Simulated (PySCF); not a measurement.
# C₇H₈N₂: what the fields show

Input file:

```
{"job": {"kind": "uv", "xc": "PBE0", "basis": "def2-SVPD", "dynamic": true, "nstates": 6, "ntriplets": 0}, "charge": 0, "multiplicity": 1}
C      3.364522    -0.143747    -0.164813
N      2.011785     0.290859     0.009497
C      1.082510    -0.568239    -0.044001
C     -0.337537    -0.206272     0.126202
C     -0.724094     1.119182     0.365677
C     -2.076064     1.395179     0.517938
C     -2.990690     0.345813     0.426550
C     -2.501707    -0.938012     0.185366
N     -1.210253    -1.213901     0.038432
H      3.955429     0.129006     0.725541
H      3.819517     0.399419    -1.009802
H      3.472110    -1.232137    -0.342447
H      1.256500    -1.648474    -0.220816
H      0.048901     1.887339     0.424494
H     -2.417339     2.416205     0.706227
H     -4.063495     0.515717     0.539618
H     -3.193062    -1.785173     0.107699
```

Command:

```sh
OMP_NUM_THREADS=1 python probes_run.py task.json out
```

Geometry: PBE0-D3(BJ)/def2-SVP.

Level of theory: PBE0/def2-SVPD, SCF density, gas phase in PySCF.

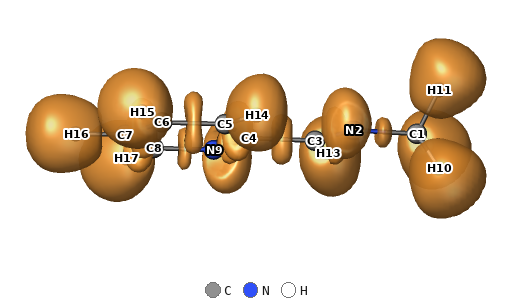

Figure 1. Isosurface of the ELF at 0.85 (orange), seen from one side. Core shells and regions of very low density are left out.

Question: Where are the electrons localised?

Answer: At this value the surface marks out five regions between bonded C–C atoms (shared pairs), four regions between bonded C–N atoms (shared pairs), eight regions around hydrogen nuclei and two lobes on N, pointing away from the bonds (lone pairs). Profiles from the grid: C–N (1.27 Å): the ELF peaks at about 0.90 between the atoms; a multiple bond. C–C (1.39 Å): the ELF peaks at about 0.95 between the atoms; a covalent bond.

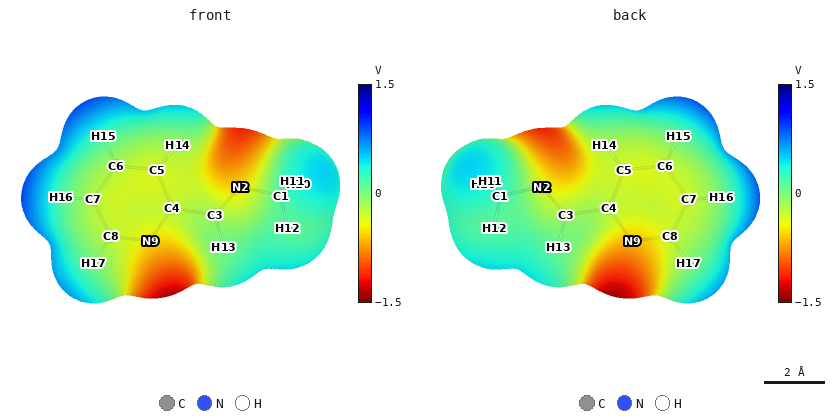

Figure 2. The molecular electrostatic potential painted on the density surface at 0.001 e/bohr³, seen from the front and from behind; the colour scale runs from red (negative) to blue (positive).

Question: Which sites attract a positive test charge, and which a negative one?

Answer: A positive charge is drawn to the negative regions and a negative charge to the positive ones. The most negative region (about −1.3 V) lies over N9, the most positive (about +0.9 V) over H15 and H16. N9 is a likely acceptor of a hydrogen bond.

Question: What dipole moment does the calculation give?

Answer: Its dipole moment is 1.02 D.

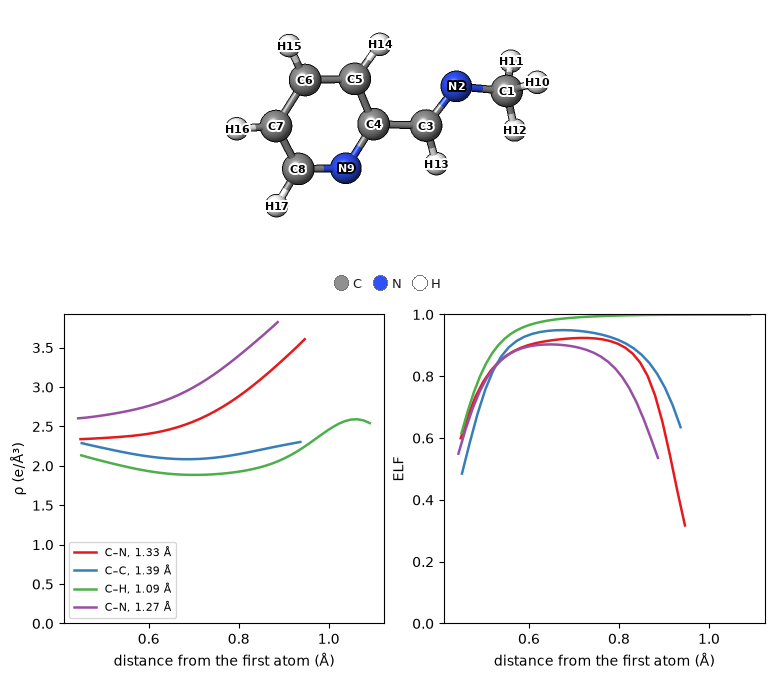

Figure 3. Electron density and electron localisation function along straight lines between neighbouring atoms. The curves leave out the atomic cores. The structure is drawn too.

Question: What can be read from the curves?

Answer: C–N (1.33 Å): the density is about 2.5 e/Å³ at the midpoint; the ELF peaks at about 0.90 between the atoms, as expected for localised, covalent bonding.
C–C (1.39 Å): the density is about 2.1 e/Å³ at the midpoint; the ELF peaks at about 0.95 between the atoms, as expected for a covalent bond.
C–H (1.09 Å): ρ at the midpoint is about 2 e/Å³; the ELF climbs to about 1 towards the hydrogen, as it does in any bond to H (an ordinary covalent bond to hydrogen).
C–N (1.27 Å): ρ is about 2.8 e/Å³ halfway; the ELF peaks at about 0.90 between the atoms (a multiple bond).

The TDDFT PBE0/def2-SVPD run behind this (17 atoms in its input) took 31 s (wall time) on one thread of AMD EPYC 9B45, with a peak memory of 1 GiB. The host was shared with other jobs, which can slow a run.
